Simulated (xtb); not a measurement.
# CH5F3Si2 (SMILES F[SiH2]C[SiH](F)F) at 3 levels

Wanted: a comparison of 3 runs (GFN2-xTB, GFN0-xTB, GFN1-xTB) of CH5F3Si2. 

The calculation is run with xtb 6.7.1.

1 further run of the same task is left out (set aside as unsound or not needed).

**1. The molecule**

The species is CH5F3Si2 (11 atoms), meant as a singlet with charge 0. As SMILES, `F[SiH2]C[SiH](F)F`. The F1–Si2 distance was set to 2.097 Å, away from the relaxed value.

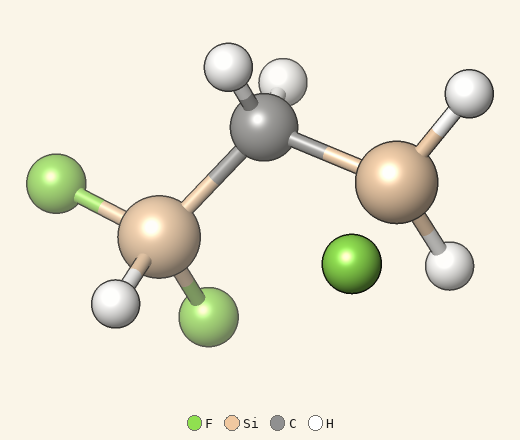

The structure, seen from a chosen angle (fluorine green, silicon light orange, carbon grey, hydrogen white).

**2. Energy and forces at GFN2-xTB (run 1)**

The input, .CHRG:

```
0
```

The input, .UHF:

```
0
```

The input, coord:

```
$coord angs
    -0.9664670    -2.4173770    -0.7922840  F
     0.6961700    -1.1486600    -0.9396800  Si
     0.5845800     0.0350300     0.5380900  C
    -0.9961900     1.0566300     0.5788700  Si
    -1.0256000     2.0013500    -0.7136000  F
    -0.9176100     2.1330000     1.7651200  F
     0.5525500    -0.4917200    -2.2273200  H
     1.8519900    -2.0286400    -0.8370700  H
     0.6683400    -0.5388800     1.4613600  H
     1.4417800     0.7093000     0.5192200  H
    -2.2732500     0.3971700     0.6813100  H
$end
```

Command:

```sh
$ xtb coord --gfn2 --grad | tee run.log
```

Standard output:

```text
* xtb version 6.7.1
[...]
          :  # basis functions                  41          :
[...]
          :  # electrons                        38          :
[...]
          :  Hamiltonian                  GFN2-xTB          :
[...]
          :  net charge                          0          :
          :  unpaired electrons                  0          :
[...]
   *** convergence criteria satisfied after 13 iterations ***
[...]
         ::                     SUMMARY                     ::
         :::::::::::::::::::::::::::::::::::::::::::::::::::::
         :: total energy             -22.495675460217 Eh    ::
         :: gradient norm              0.080868809922 Eh/a0 ::
         :: HOMO-LUMO gap              4.511088701952 eV    ::
         ::.................................................::
         :: SCC energy               -22.610513599090 Eh    ::
         :: -> isotropic ES            0.090429553589 Eh    ::
         :: -> anisotropic ES          0.000591622402 Eh    ::
         :: -> anisotropic XC          0.001623432910 Eh    ::
         :: -> dispersion             -0.006814769647 Eh    ::
         :: repulsion energy           0.114838138874 Eh    ::
         :: add. restraining           0.000000000000 Eh    ::
         :: total charge               0.000000000000 e     ::
         :::::::::::::::::::::::::::::::::::::::::::::::::::::
[...]
        19        2.0000           -0.4245307             -11.5521 (HOMO)
        20                         -0.2587513              -7.0410 (LUMO)
[...]
     #   Z          covCN         q      C6AA      α(0)
     1   9 F        0.530    -0.444    14.184     4.436
     2  14 Si       3.311     0.569   116.052    21.778
     3   6 C        3.601    -0.251    26.268     7.412
     4  14 Si       3.275     0.635   120.293    22.460
     5   9 F        0.705    -0.265    11.938     4.080
     6   9 F        0.705    -0.262    11.905     4.074
     7   1 H        0.921    -0.032     3.671     2.997
     8   1 H        0.920    -0.035     3.750     3.029
     9   1 H        0.925     0.056     2.250     2.346
    10   1 H        0.925     0.055     2.255     2.348
    11   1 H        0.924    -0.027     3.580     2.959
[...]
          | TOTAL ENERGY              -22.495675460217 Eh   |
          | GRADIENT NORM               0.080868809922 Eh/α |
          | HOMO-LUMO GAP               4.511088701952 eV   |
           -------------------------------------------------
[...]
```

Standard error:

```text
normal termination of xtb
```

It took 0.047 s on 1 thread of Intel Xeon Platinum 8559C (Emerald Rapids), shared host.

**3. Energy and gradient at GFN0-xTB (run 2)**

coord is that of step 2.

Command:

```sh
$ xtb coord --json --grad --gfn 0 | tee coord.out
```

Standard output:

```text
* xtb version 6.7.1
[...]
          :  # basis functions                  46          :
[...]
          :  # electrons                        38          :
[...]
 Zeroth order Hamiltonian       ...        0 min,  0.000 sec ( 11.405%)
[...]
         ::                     SUMMARY                     ::
         :::::::::::::::::::::::::::::::::::::::::::::::::::::
         :: total energy             -20.198853460784 Eh    ::
         :: gradient norm              0.043184418578 Eh/a0 ::
         :: HOMO-LUMO gap              3.991909731884 eV    ::
         ::.................................................::
         :: H0 energy                -20.148677561189 Eh    ::
         :: repulsion energy           0.144588142660 Eh    ::
         :: electrostat energy        -0.191819168421 Eh    ::
         :: -> Gsolv                   0.000000000000 Eh    ::
         ::    -> Gsasa                0.000000000000 Eh    ::
         ::    -> Gshift               0.000000000000 Eh    ::
         :: dispersion energy         -0.002944873833 Eh    ::
         :: short-range corr.         -0.000000000000 Eh    ::
         :: add. restraining           0.000000000000 Eh    ::
         :: total charge              -0.000000000000 e     ::
         :::::::::::::::::::::::::::::::::::::::::::::::::::::
[...]
        19        2.0000           -0.4310696             -11.7300 (HOMO)
        20                         -0.2843696              -7.7381 (LUMO)
[...]
     #   Z          covCN         q      C6AA      α(0)
     1   9 F        0.530    -0.261    12.008     4.001
     2  14 Si       3.311     0.565   152.004    24.080
     3   6 C        3.601    -0.672    43.020     9.581
     4  14 Si       3.275     0.698   151.960    24.410
     5   9 F        0.705    -0.278    12.130     4.013
     6   9 F        0.705    -0.276    12.111     4.010
     7   1 H        0.921    -0.062     4.392     3.277
     8   1 H        0.920    -0.070     4.622     3.362
     9   1 H        0.925     0.205     1.074     1.620
    10   1 H        0.925     0.209     1.052     1.604
    11   1 H        0.924    -0.059     4.318     3.250
[...]
          | TOTAL ENERGY              -20.198853460784 Eh   |
          | GRADIENT NORM               0.043184418578 Eh/α |
          | HOMO-LUMO GAP               3.991909731884 eV   |
           -------------------------------------------------
[...]
```

Standard error:

```text
normal termination of xtb
```

Run time: 0.043 s. Hardware: 1 thread of Intel Xeon Platinum 8559C (Emerald Rapids), shared host.

**4. Energy and gradient at GFN1-xTB (run 3)**

.CHRG is that of step 2.

.UHF is that of step 2.

The input, coord:

```
$coord
     -1.826357938489     -4.568180469969     -1.497199772923  f
      1.315570636181     -2.170652810313     -1.775737844788  si
      1.104696097934      0.066197106146      1.016842730400  c
     -1.882526268091      1.996741315063      1.093905761762  si
     -1.938103113416      3.782003379520     -1.348508562533  f
     -1.734031589218      4.030785823827      3.335593377099  f
      1.044168170162     -0.929216130001     -4.209024791901  h
      3.499753885546     -3.833574005461     -1.581833047140  h
      1.262979558132     -1.018335614038      2.761570169483  h
      2.724569331963      1.340382740197      0.981183598428  h
     -4.295819912806      0.750542524918      1.287489305969  h
$end
```

Command:

```sh
$ xtb --grad --gfn 1 -- coord > out.txt 2> xtb.err
```

Standard output:

```text
* xtb version 6.7.1
[...]
          :  # basis functions                  46          :
[...]
          :  # electrons                        38          :
[...]
          :  Hamiltonian                  GFN1-xTB          :
[...]
          :  net charge                          0          :
          :  unpaired electrons                  0          :
[...]
   *** convergence criteria satisfied after 11 iterations ***
[...]
         ::                     SUMMARY                     ::
         :::::::::::::::::::::::::::::::::::::::::::::::::::::
         :: total energy             -24.143680215454 Eh    ::
         :: gradient norm              0.115002531024 Eh/a0 ::
         :: HOMO-LUMO gap              5.394140787769 eV    ::
         ::.................................................::
         :: SCC energy               -24.249848293952 Eh    ::
         :: -> electrostatic           0.062014054373 Eh    ::
         :: repulsion energy           0.109900720264 Eh    ::
         :: dispersion energy         -0.003732641766 Eh    ::
         :: halogen bond corr.         0.000000000000 Eh    ::
         :: add. restraining           0.000000000000 Eh    ::
         :: total charge               0.000000000000 e     ::
         :::::::::::::::::::::::::::::::::::::::::::::::::::::
[...]
        19        2.0000           -0.4451934             -12.1143 (HOMO)
        20                         -0.2469624              -6.7202 (LUMO)
[...]
     #   Z sym  total        # sym  WBO       # sym  WBO       # sym  WBO
 ---------------------------------------------------------------------------
     1   9 f    1.051 --     2 si   0.995
     2  14 si   4.118 --     3 c    1.048     1 f    0.995     8 h    0.918
                             7 h    0.917     4 si   0.119
     3   6 c    3.960 --     2 si   1.048     4 si   0.982     9 h    0.891
                            10 h    0.884
     4  14 si   4.621 --     5 f    1.251     6 f    1.247     3 c    0.982
                            11 h    0.925     2 si   0.119
     5   9 f    1.311 --     4 si   1.251
     6   9 f    1.309 --     4 si   1.247
     7   1 h    0.996 --     2 si   0.917
     8   1 h    0.997 --     2 si   0.918
     9   1 h    0.994 --     3 c    0.891
    10   1 h    0.993 --     3 c    0.884
[...]
          | TOTAL ENERGY              -24.143680215454 Eh   |
          | GRADIENT NORM               0.115002531024 Eh/α |
          | HOMO-LUMO GAP               5.394140787769 eV   |
           -------------------------------------------------
[...]
```

Standard error:

```text
normal termination of xtb
```

Run time: 0.047 s. Hardware: 1 thread of Intel Xeon Platinum 8559C (Emerald Rapids), shared host.

**5. The series**

| run | level | energy (Eh) | dipole moment (D) | HOMO energy (eV) | LUMO energy (eV) | wall time |
| --- | --- | --- | --- | --- | --- | --- |
| 1 | GFN2-xTB | -22.495675 | 3.83 | -11.55 | -7.04 | 0.047 s |
| 2 | GFN0-xTB | -20.198853 | 5.11 | -11.73 | -7.74 | 0.043 s |
| 3 | GFN1-xTB | -24.143680 | 3.87 | -12.11 | -6.72 | 0.047 s |

**6. Outcome**

```
                       quantity         value
            run 3: total energy  -24.14368 Eh
           run 3: dipole moment        3.87 D
             run 3: HOMO energy     -12.11 eV
             run 3: LUMO energy      -6.72 eV
           run 3: HOMO–LUMO gap       5.39 eV
       run 3: dispersion energy  -9.80 kJ/mol
run 3: largest force on an atom    4.440 eV/Å
```

What this shows: The dipole moment (its size) runs from 3.83 D (GFN2-xTB) to 5.11 D (GFN0-xTB). The HOMO–LUMO gap runs from 3.99 eV (GFN0-xTB) to 5.39 eV (GFN1-xTB). Force-field and semi-empirical energies have zeros of their own, so their totals don't compare. All runs together took 0.14 s, the longest 0.047 s.
